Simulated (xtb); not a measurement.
**C4H6FN (SMILES C=N/C(C)=C/F): GFN2-xTB**

What is the vertical ionisation energy of C4H6FN at GFN2-xTB? 

The calculation is run with xtb 6.7.1.

16 further runs of the same task are left out: 16 set aside as unsound or not needed.

## 1. The system as given

C4H6FN has 12 atoms, charge 0, and is taken as a singlet. SMILES: `C=N/C(C)=C/F`. The shape is that of a GFN2-xTB optimisation. This is one conformer, not always the lowest.

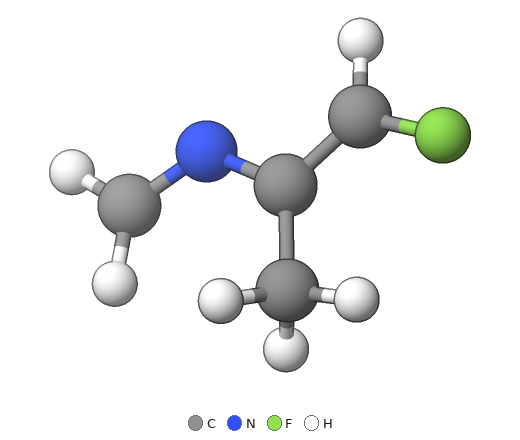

Viewed from a chosen angle; carbon grey, nitrogen blue, fluorine green, hydrogen white.

## 2. Energy and gradient at GFN2-xTB

struc.tmol reads:

```
$coord
     -2.383473766468     -2.939790240297     -0.016931946077  c
     -2.381999780091     -0.561116378185      0.111229279695  n
     -0.187423037040      0.869236222805      0.060811386690  c
      2.400556890635     -0.273462267495     -0.178465735210  c
     -0.574835789850      3.356172494597      0.240883389106  c
      1.317328081477      5.039238170233      0.223573497804  f
     -4.195248688453     -3.879229788632      0.038588207465  h
     -0.718284899970     -4.148704734003     -0.177180721445  h
      2.767938546523     -1.545531408286      1.398340640439  h
      3.819212086914      1.208763315617     -0.182037317585  h
      2.549524001039     -1.345069260986     -1.930752078791  h
     -2.413293644715      4.219493874632      0.411960295168  h
$end
```

Run with:

```console
xtb struc.tmol --gfn 2 -c 0 --grad --json -P 1 | tee struc.out
```

Output:

```text
* xtb version 6.7.1
[...]
          :  # basis functions                  30          :
[...]
          :  # electrons                        34          :
[...]
          :  Hamiltonian                  GFN2-xTB          :
[...]
          :  net charge                          0          :
          :  unpaired electrons                  0          :
[...]
   *** convergence criteria satisfied after 11 iterations ***
[...]
         ::                     SUMMARY                     ::
         :::::::::::::::::::::::::::::::::::::::::::::::::::::
         :: total energy             -19.220979913704 Eh    ::
         :: gradient norm              0.000543151309 Eh/a0 ::
         :: HOMO-LUMO gap              2.837639878838 eV    ::
         ::.................................................::
         :: SCC energy               -19.463110220597 Eh    ::
         :: -> isotropic ES            0.016283706944 Eh    ::
         :: -> anisotropic ES          0.001866035109 Eh    ::
         :: -> anisotropic XC          0.011401987102 Eh    ::
         :: -> dispersion             -0.006538311553 Eh    ::
         :: repulsion energy           0.242130306893 Eh    ::
         :: add. restraining           0.000000000000 Eh    ::
         :: total charge               0.000000000000 e     ::
         :::::::::::::::::::::::::::::::::::::::::::::::::::::
[...]
        17        2.0000           -0.3822781             -10.4023 (HOMO)
        18                         -0.2779967              -7.5647 (LUMO)
[...]
     #   Z          covCN         q      C6AA      α(0)
     1   6 c        2.801     0.035    27.193     8.543
     2   7 n        1.851    -0.205    26.289     7.599
     3   6 c        2.909     0.067    26.502     8.441
     4   6 c        3.756    -0.111    22.677     6.790
     5   6 c        2.725     0.110    25.557     8.276
     6   9 f        0.786    -0.206    11.296     3.970
     7   1 h        0.926     0.054     2.275     2.359
     8   1 h        0.924     0.023     2.686     2.563
     9   1 h        0.925     0.051     2.308     2.376
    10   1 h        0.925     0.060     2.198     2.318
    11   1 h        0.925     0.051     2.309     2.376
    12   1 h        0.926     0.071     2.073     2.252
[...]
     #   Z sym  total        # sym  WBO       # sym  WBO       # sym  WBO
 ---------------------------------------------------------------------------
     1   6 c    3.970 --     2 n    1.873     7 h    0.968     8 h    0.952
                             5 c    0.140
     2   7 n    3.096 --     1 c    1.873     3 c    1.117
     3   6 c    3.979 --     5 c    1.736     2 n    1.117     4 c    1.011
     4   6 c    3.996 --     3 c    1.011    10 h    0.983    11 h    0.970
                             9 h    0.970
     5   6 c    3.875 --     3 c    1.736     6 f    0.984    12 h    0.958
                             1 c    0.140
     6   9 f    1.122 --     5 c    0.984
     7   1 h    0.996 --     1 c    0.968
     8   1 h    0.999 --     1 c    0.952
     9   1 h    0.997 --     4 c    0.970
    10   1 h    0.996 --     4 c    0.983
[...]
molecular dipole:
                 x           y           z       tot (Debye)
 q only:       -0.122      -0.648      -0.030
   full:        0.085      -0.914      -0.056       2.338
molecular quadrupole (traceless):
[...]
          | TOTAL ENERGY              -19.220979913704 Eh   |
          | GRADIENT NORM               0.000543151309 Eh/α |
          | HOMO-LUMO GAP               2.837639878838 eV   |
           -------------------------------------------------
[...]
```

Standard error:

```text
normal termination of xtb
```

Wall time 0.034 s (1 thread of Intel Xeon 6975P-C (Granite Rapids), shared host).

## 3. The doublet cation, same level

mol.xyz reads:

```xyz
12
start
C     -1.26128000    -1.55567000    -0.00896000
N     -1.26050000    -0.29693000     0.05886000
C     -0.09918000     0.45998000     0.03218000
C      1.27032000    -0.14471000    -0.09444000
C     -0.30419000     1.77601000     0.12747000
F      0.69710000     2.66665000     0.11831000
H     -2.22003000    -2.05280000     0.02042000
H     -0.38010000    -2.19540000    -0.09376000
H      1.46473000    -0.81786000     0.73997000
H      2.02104000     0.63965000    -0.09633000
H      1.34915000    -0.71178000    -1.02171000
H     -1.27706000     2.23286000     0.21800000
```

Run with:

```console
xtb mol.xyz --grad -c 1 -u 1 --gfn 2 | tee mol.out
```

Output:

```text
* xtb version 6.7.1
[...]
          :  # basis functions                  30          :
[...]
          :  # electrons                        33          :
[...]
          :  Hamiltonian                  GFN2-xTB          :
[...]
          :  net charge                          1          :
          :  unpaired electrons                  1          :
[...]
   *** convergence criteria satisfied after 15 iterations ***
[...]
         ::                     SUMMARY                     ::
         :::::::::::::::::::::::::::::::::::::::::::::::::::::
         :: total energy             -18.710569351609 Eh    ::
         :: gradient norm              0.077295559592 Eh/a0 ::
         :: HOMO-LUMO gap              3.125732398945 eV    ::
         ::.................................................::
         :: SCC energy               -18.952699658508 Eh    ::
         :: -> isotropic ES            0.111424474489 Eh    ::
         :: -> anisotropic ES         -0.014566859861 Eh    ::
         :: -> anisotropic XC          0.011178639528 Eh    ::
         :: -> dispersion             -0.005525131405 Eh    ::
         :: repulsion energy           0.242130306899 Eh    ::
         :: add. restraining           0.000000000000 Eh    ::
         :: total charge               1.000000000000 e     ::
         :::::::::::::::::::::::::::::::::::::::::::::::::::::
[...]
        17        1.3989           -0.6281024             -17.0915 (HOMO)
        18                         -0.5132338             -13.9658 (LUMO)
[...]
     #   Z          covCN         q      C6AA      α(0)
     1   6 C        2.801     0.040    27.094     8.527
     2   7 N        1.851    -0.002    21.998     6.951
     3   6 C        2.909     0.105    25.670     8.308
     4   6 C        3.756    -0.131    23.079     6.850
     5   6 C        2.725     0.161    24.496     8.103
     6   9 F        0.786    -0.080    10.064     3.747
     7   1 H        0.926     0.179     1.211     1.721
     8   1 H        0.924     0.170     1.264     1.758
     9   1 H        0.925     0.135     1.495     1.912
    10   1 H        0.925     0.135     1.501     1.916
    11   1 H        0.925     0.133     1.509     1.921
    12   1 H        0.926     0.154     1.365     1.827
[...]
     #   Z sym  total        # sym  WBO       # sym  WBO       # sym  WBO
 ---------------------------------------------------------------------------
     1   6 C    3.804 --     2 N    1.885     7 H    0.907     8 H    0.868
     2   7 N    3.142 --     1 C    1.885     3 C    1.137
     3   6 C    3.821 --     5 C    1.554     2 N    1.137     4 C    1.010
     4   6 C    3.875 --     3 C    1.010    10 H    0.958    11 H    0.917
                             9 H    0.912
     5   6 C    3.735 --     3 C    1.554     6 F    1.102    12 H    0.935
     6   9 F    1.220 --     5 C    1.102
     7   1 H    0.942 --     1 C    0.907
     8   1 H    0.910 --     1 C    0.868
     9   1 H    0.954 --     4 C    0.912
    10   1 H    0.978 --     4 C    0.958
    11   1 H    0.955 --     4 C    0.917
    12   1 H    0.972 --     5 C    0.935
[...]
molecular dipole:
                 x           y           z       tot (Debye)
 q only:       -0.639      -0.825      -0.003
   full:       -0.617      -0.980      -0.013       2.943
molecular quadrupole (traceless):
[...]
          | TOTAL ENERGY              -18.710569351609 Eh   |
          | GRADIENT NORM               0.077295559592 Eh/α |
          | HOMO-LUMO GAP               3.125732398945 eV   |
           -------------------------------------------------
[...]
```

Standard error:

```text
normal termination of xtb
```

Run time: 0.038 s. Hardware: 1 thread of Intel Xeon 6975P-C (Granite Rapids), shared host.

## 4. Outcome

Level: GFN2-xTB.

| quantity | value |
| --- | --- |
| singlet C4H6FN: total energy | -19.22098 Eh |
| singlet C4H6FN: dipole moment | 2.34 D |
| singlet C4H6FN: HOMO energy | -10.40 eV |
| singlet C4H6FN: LUMO energy | -7.56 eV |
| singlet C4H6FN: HOMO–LUMO gap | 2.84 eV |
| singlet C4H6FN: dispersion energy | -17.17 kJ/mol |
| singlet C4H6FN: largest force on an atom | 0.012 eV/Å |
| singlet C4H6FN: mean polarisability (D4 model) | 57.9 bohr³ |
| doublet cation: total energy | -18.71057 Eh |
| doublet cation: HOMO energy (partly filled) | -17.09 eV |
| doublet cation: LUMO energy | -13.97 eV |
| doublet cation: dispersion energy | -14.51 kJ/mol |
| doublet cation: largest force on an atom | 2.594 eV/Å |
| doublet cation: mean polarisability (D4 model) | 53.5 bohr³ |
| vertical ionisation energy (to the doublet cation) | 13.889 eV |

Removing an electron at fixed nuclei costs 13.89 eV (1340 kJ/mol). No empirical shift is applied, and without it xTB methods put this difference several eV too high.
